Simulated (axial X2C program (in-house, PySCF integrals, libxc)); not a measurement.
Run report: OsTe⁻, relativistic diatomic calculation

OsTe⁻, single determinant with Ω = 5/2 (not the lowest found). The distance is the PBE0 minimum at charge −1. Computed at this level: expectation values, HF and Kohn-Sham, two-component X2C with atomic mean-field Coulomb and Gaunt terms, Os dyall-acv3z, Te dyall-acv3z (cores contracted) (axial X2C program (in-house, PySCF integrals, libxc)).

**The input**
```
{"zs": [76, 52], "q": -1, "bas": ["dyall-acv3z", "dyall-acv3z"], "r0": 2.44, "levels": ["PBE0", "HF", "B3LYP", "LDA", "TPSSh"], "nst": 2}
```

The line is the task of a batch: nuclear charges, charge, bases, the levels to run, a first guess of the distance and further settings. This report covers the levels named above. The log is that of the reference distance.

Hardware: 1 thread of Arm Neoverse V1, 24 GiB of memory available, shared host.

Launched within a batch (the task file carries these settings):
```bash
python <driver script> task.json out
```

**Output**
```
two-component X2C + atomic mean field  PBE0
basis functions 327  fitting functions 1625  grid points 5803
iter        total energy     max residual
   1     -24045.211764290     4.57e+01
   2     -24046.150887931     1.06e+00
   3     -24046.160544642     1.15e-01
   4     -24046.163678849     2.92e-01
   5     -24046.164052211     3.01e-02
   6     -24046.164706824     8.66e-02
   7     -24046.164806334     3.36e-02
   8     -24046.164823374     3.36e-03
   9     -24046.164823975     5.03e-03
  10     -24046.164824904     3.30e-04
  11     -24046.164824997     7.11e-04
  12     -24046.164825135     3.85e-04
  13     -24046.164825383     4.23e-04
  14     -24046.164825422     1.69e-04
  15     -24046.164825494     2.70e-04
  16     -24046.164825537     2.96e-04
  17     -24046.164825561     2.00e-04
  18     -24046.164825575     3.10e-05
  19     -24046.164825583     1.15e-04
  20     -24046.164825589     1.05e-04
  21     -24046.164825591     3.68e-05
  22     -24046.164825592     1.37e-05
  23     -24046.164825592     1.02e-05
  24     -24046.164825592     3.97e-06
converged
one-electron -34696.16543065  Coulomb 10337.14265460  exact exchange -128.50785085  xc functional -393.48334716  nuclear repulsion 854.29262155  atomic mean-field constant -19.44347308
```

**Expectation values by level of theory**

```
                                             quantity   PBE0       HF   B3LYP    LDA  TPSSh
effective field for an electron dipole moment (GV/cm)  −2.44    −63.1    4.29   3.81   4.54
           field gradient at the first nucleus (a.u.)  −2.95    −12.4  −0.979  0.642  −1.67
          field gradient at the second nucleus (a.u.)   2.43  0.00961    2.52   2.29   2.42
                           A∥/gI, first nucleus (MHz)    403      320     412    517    384
                          A∥/gI, second nucleus (MHz)  −21.1     3.96   −15.6  −17.7  −5.89
```

Each column comes from one determinant, in a basis with contracted cores. The levels disagree widely: the effective field runs from −63.1 to 4.54 GV/cm, A∥/gI at the second nucleus runs from −21.1 to 3.96 MHz, the field gradient at the first nucleus runs from −12.4 to 0.642 a.u. and the field gradient at the second nucleus runs from 0.00961 to 2.52 a.u. They may not all have settled in the same state, and these values aren't reliable properties of the molecule.

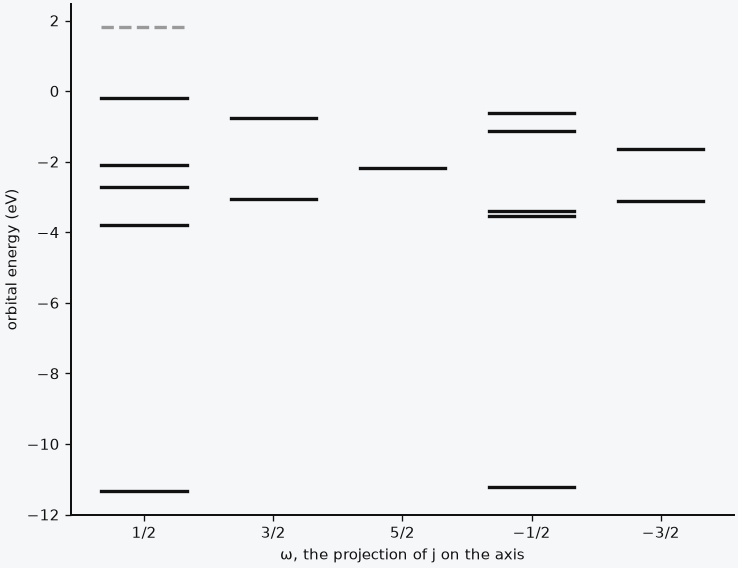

*Orbital energies (PBE0) near the frontier at 2.45 Å, filled (solid) and empty (dashed).*

The highest filled spinor (1/2; 38 % Os d, 36 % Te p) lies at −0.20 eV, the lowest empty one (1/2; 50 % Os p, 23 % Os s) at 1.81 eV.

**Summary**

```tsv
quantity	value
outcome	converged; the levels of theory disagree widely
wall time	29 s
peak memory	0.94 GiB
```
